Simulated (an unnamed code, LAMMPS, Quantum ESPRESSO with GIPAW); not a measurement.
# P4AlCa4F11O10: predicting 17O and 27Al parameters site by site

The model is a fluorophosphate glass of 30 atoms, P4AlCa4F11O10, relaxed by DFT.

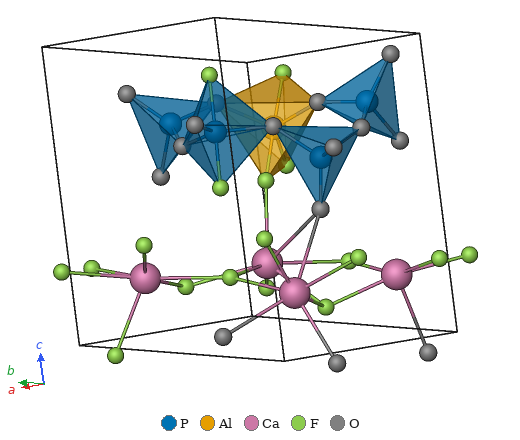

The relaxed model (phosphorus blue, aluminium orange, calcium pink, fluorine green, oxygen grey). Some periodic images of atoms are drawn too.

| atom | surroundings | further | mean bond (Å) | bridge angle (°) |
| --- | --- | --- | --- | --- |
| Al5 | Al[5] | F3O2; next 2 P | 1.804 | 144 |
| O21 | bridging P-O-P | - | 1.617 | 137 |
| O22 | non-bridging P-O | near 2 Ca | 1.486 | - |
| O23 | bridging P-O-P | - | 1.620 | 128 |
| O24 | bridging P-O-P | - | 1.623 | 137 |
| O25 | bridging P-O-P | - | 1.613 | 137 |
| O26 | bridging Al-O-P | - | 1.653 | 151 |
| O27 | bridging P-O-P | - | 1.628 | 137 |
| O28 | bridging Al-O-P | - | 1.677 | 136 |
| O29 | non-bridging P-O | near 1 Ca | 1.472 | - |
| O30 | non-bridging P-O | near 3 Ca | 1.476 | - |

Estimate the calculated NMR parameters of the sites listed (PBE; shieldings by GIPAW, field gradients by a separate PAW run).

σ_iso holds no macroscopic shape term. C_Q is for 17O and 27Al.

| atom | σ_iso (ppm) | span (ppm) | C_Q (MHz) | η_Q |
| --- | --- | --- | --- | --- |
| Al5 | 532.1 | 67.6 | -7.69 | 0.94 |
| O21 | 112.0 | 120.7 | -9.75 | 0.17 |
| O22 | 141.0 | 91.8 | -5.69 | 0.26 |
| O23 | 112.3 | 91.3 | -8.73 | 0.50 |
| O24 | 108.3 | 135.2 | -9.86 | 0.30 |
| O25 | 120.9 | 105.6 | -9.41 | 0.28 |
| O26 | 162.6 | 92.3 | -6.44 | 0.22 |
| O27 | 102.4 | 140.7 | -9.79 | 0.23 |
| O28 | 160.8 | 96.8 | -6.44 | 0.18 |
| O29 | 132.9 | 98.5 | -5.58 | 0.20 |
| O30 | 148.6 | 92.6 | -5.50 | 0.03 |

Non-bridging oxygens have smaller couplings than bridging ones (mean P_Q 5.6 against 8.7 MHz), as their bonds to the modifiers are more ionic. Over the 5 sites of class bridging P-O-P, σ_iso falls with the mean bond length, by 11 ppm for each 0.01 Å (correlation -0.96; few points, so a rough guide). The shares of structural units belong to this one small cell, cooled at 100 K/ps, and are not those of a real glass; strain and the lack of motion tend to raise C_Q of tetrahedral and modifier sites. In tests on four oxide crystals this set-up gave field gradients 4 to 9 % above those of a second PAW code at oxygen, and 6 % below at Al in corundum. Semilocal functionals place the empty d states of Ca too low, which deshields neighbouring O and F too much. The k mesh (2×2×2, shifted) is coarse and was not converged for this cell.

Measured cost of this study's runs, whether or not they are used above (PBE, Ca4AlP4O10F11, 30 atoms, k-mesh 2×2×2), on shared hosts:

| program | run | cutoff | hardware | wall time |
| --- | --- | --- | --- | --- |
| unnamed code | SCF and fields at the nuclei | 420 eV | 8 threads of AMD EPYC 9B45 (Zen 5) | 3 s |

Each time is that of one step. Some steps read the files of earlier runs, which need not all be listed here.

[Hosts, paths, dates, database ids (printed as entryN), source tags and the programs' standing remarks are cut or masked in the printed files.]

[Where a shifted k mesh is named, it is that of the shielding runs; field gradients and relaxations by the unnamed code can have run on the unshifted mesh.]

[This study's Quantum ESPRESSO runs used a patched development version (8.0dev).]
